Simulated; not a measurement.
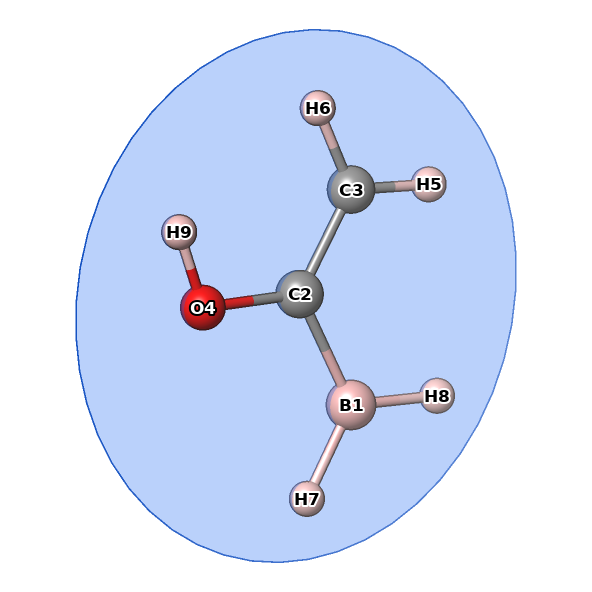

A disc through the centre of mass is drawn in. Distant atoms are faded towards the background colour. The computed structure is the end point of a PBE-D4/def2-SVP optimisation. No frequency run is at hand to confirm it as a minimum.

Is the plane of the disc a mirror plane of the structure?

Answer. Yes. The reflection leaves B1, C2, C3, O4, H5, H6, H7, H8, H9 in place. The point group is Cs.

Run time: a run of the calculation behind this (9 atoms in its input) took 6 s on 2 threads of Arm Neoverse V2. The host was shared, and the program was a development build.
